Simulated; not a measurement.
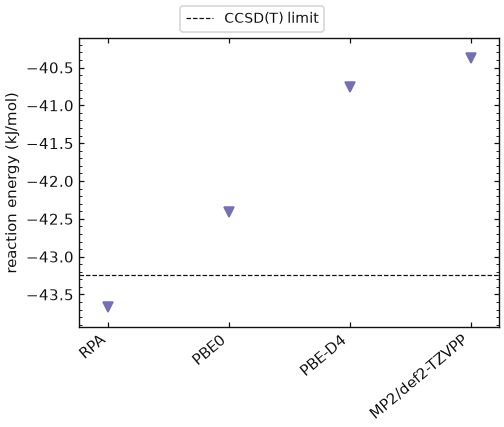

Electronic reaction energy of SiPH₅O₂ (O[SiH2]OP) + HF (F) → SiPH₄OF (F[SiH2]OP) + H₂O (O) (SMILES in brackets) at several levels (functionals in def2-TZVPP unless a basis is named), isolated molecules at PBE0-D4 triple-zeta geometries, minima by their frequencies, no zero-point or thermal terms. The line is frozen-core CCSD(T) at the basis limit (MP2 extrapolated from triple and quadruple zeta, plus CCSD(T) less MP2 in a smaller set). RPA holds a correlation term that converges slowly with the basis, so part of the distance to the limit is basis error. No dispersion term is added to PBE0. The distance of MP2/def2-TZVPP to the limit includes basis error.

Question: Which level comes closest to the line (CCSD(T) limit), and which misses most?

Answer: Closest RPA (−43.7 kJ/mol), against −43.2 kJ/mol; farthest MP2/def2-TZVPP (−40.4 kJ/mol).

Question: What range do the values span, the line included?

Answer: From −43.7 kJ/mol (RPA) to −40.4 kJ/mol (MP2/def2-TZVPP).

Note: one conformer of each flexible molecule.
